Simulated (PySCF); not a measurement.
**Run report: SiH$_{2}$Br$_{2}$, excited-state calculation**

- system: SiH$_{2}$Br$_{2}$, SMILES Br[SiH2]Br
- method: TDDFT (r2SCAN)/def2-SVP, RKS (PySCF 2.14.0)

The geometry comes from this level: PBE0-D4/def2-TZVP.

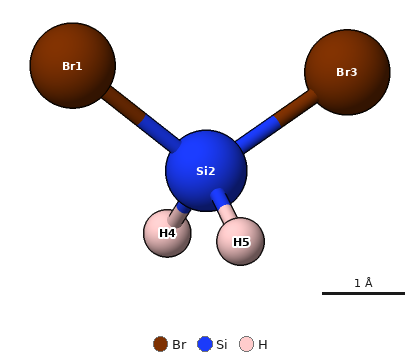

Fig. 1: The input geometry (ball-and-stick view, seen at a tilt; atoms are numbered from 1 in the order of the input). Bond lengths as drawn: Br–Si 2.21 Å and H–Si 1.48 Å.

### Results in brief

```csv
quantity,value
outcome,converged
total energy,−5438.334776 hartree
basis functions,92
HOMO,−7.60 eV
LUMO,−1.00 eV
dipole moment,1.17 D
lowest excitation,6.68 eV
hardware,"1 thread of Arm Neoverse V1, 24 GiB of memory available, shared host"
wall time,3.9 min
peak memory,0.64 GiB
```

### Input (input.py)
```python
# Br[SiH2]Br
from pyscf import gto, dft, tdscf

mol = gto.M(
    atom='''
Br      -1.672690      -1.239290       0.362310
Si       0.158230      -0.046290       0.054680
Br      -0.295570       1.814160      -1.042010
H        1.103430      -0.843230      -0.751710
H        0.706590       0.314640       1.376730
''',
    verbose=3,
    charge=0,
    basis='def2-svp',
    spin=0,
    max_memory=40,
)

ks = dft.RKS(mol, xc='r2scan')
ks.conv_tol = 1e-08
ks.max_cycle = 60
ks.grids.level = 4
ks.direct_scf_tol = 1e-10
ks.kernel()

etot = ks.e_tot
print('Final energy', etot)

td = ks.TDDFT()
td.nstates = 3
td.kernel()
td.analyze()
roots = td.e * 27.211386
osc = td.oscillator_strength()
print('state   eV      nm      f')
for i, (w, f) in enumerate(zip(roots, osc), 1):
    print('%3d %9.4f %8.1f %9.5f' % (i, w, 1239.842 / w, f))
```

Launch command:
```bash
OMP_NUM_THREADS=1 python input.py
```

### Log
```
converged SCF energy = -5438.33477606269
Final energy -5438.334776062692
Excitation energies (eV)
[6.67573851 6.95293326 6.99164066]

** Singlet excitation energies and oscillator strengths **
state   eV      nm      f
  1    6.6757    185.7   0.00594
  2    6.9529    178.3   0.00000
  3    6.9916    177.3   0.05156
```

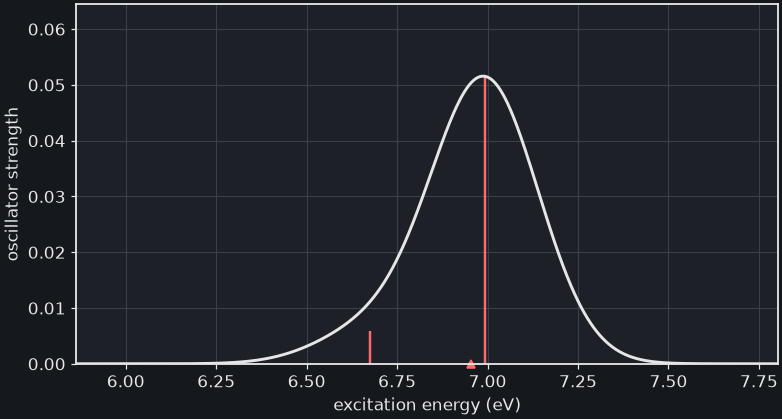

Fig. 2: Computed excitations as sticks (degenerate states added up, dark ones marked on the axis), with a Gaussian envelope of 0.35 eV full width at half maximum, scaled to the tallest. Of the 3 states the lowest lies at 6.68 eV (f = 0.006); the strongest line is at 6.99 eV, or 177 nm (f = 0.052).

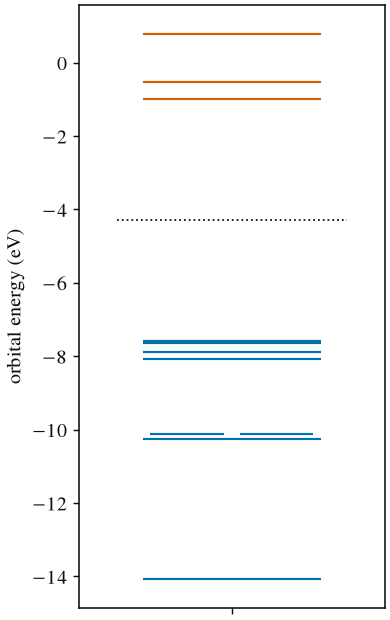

Fig. 3: Orbital energies near the frontier; the dotted line parts filled from empty levels, and levels within 0.02 eV of each other stand side by side. Highest filled −7.60 eV, lowest empty −1.00 eV, 6.60 eV apart.
